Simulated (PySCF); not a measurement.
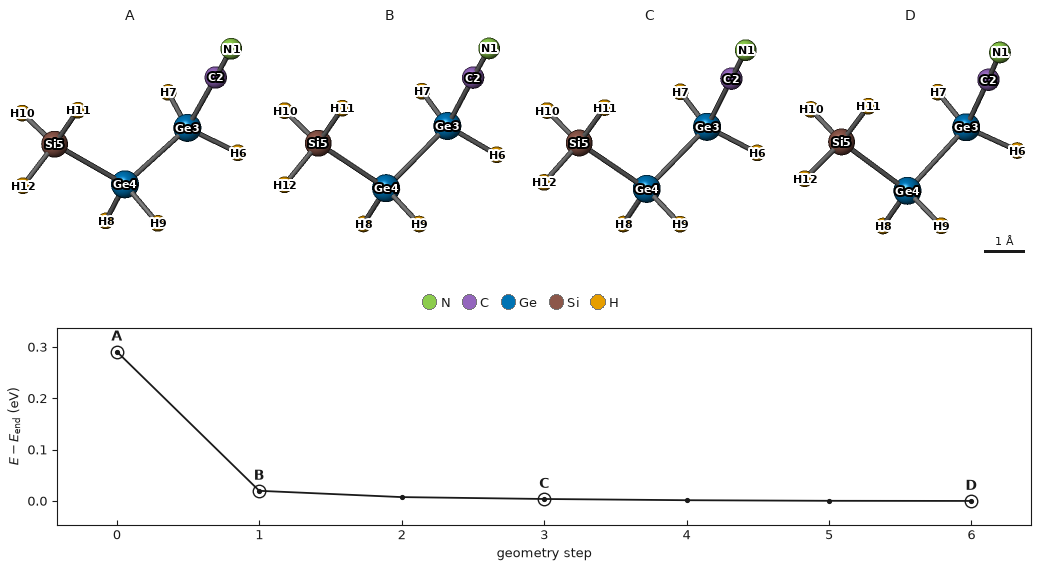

Frames of a relaxation of CH7Ge2NSi, marked on the history of the run. Style: ball-and-stick. Shown at a tilt.

The start comes from GFN2-xTB. Its atoms were then displaced at random by about 0.01 Å.

These are results of PySCF, PBE0-D3(BJ)/def2-SVP geometry optimisation, gas phase, not measurements. 

What happens along the run?

Answer. The atom that moves furthest after the best rigid fit is N1 (0.39 Å). By element the largest moves are N 0.39 Å, H 0.31 Å, C 0.23 Å, Si 0.20 Å, Ge 0.18 Å. Some distances before and after: Ge3–Ge4 2.359 → 2.425 Å, Si5–H10 1.443 → 1.494 Å, N1–C2 1.121 → 1.160 Å, Si5–H12 1.459 → 1.493 Å. Among the angles between lasting bonds that change: Ge3–Ge4–Si5 117.9° → 107.7°, H8–Ge4–H9 100.5° → 108.9°, H6–Ge3–H7 103.4° → 110.4°. The energy falls by 0.291 eV in 6 geometry steps. From step 0 to 1: H7 moves most (0.16 Å), energy −0.271 eV. From step 1 to 3: N1 moves most (0.10 Å), energy −0.016 eV. From step 3 to 6: N1 moves most (0.18 Å), energy −0.004 eV.

| step | E − E(0), eV |
| --- | --- |
| 0 | 0.0000 |
| 1 | -0.2711 |
| 2 | -0.2834 |
| 3 | -0.2870 |
| 4 | -0.2894 |
| 5 | -0.2906 |
| 6 | -0.2909 |

A run of the PBE0-D3(BJ)/def2-SVP geometry optimisation behind this (12 atoms in its input) took 91 s of wall time on one thread of Arm Neoverse V1, with a peak memory of 0.63 GiB. The host was shared, so the time is rough.
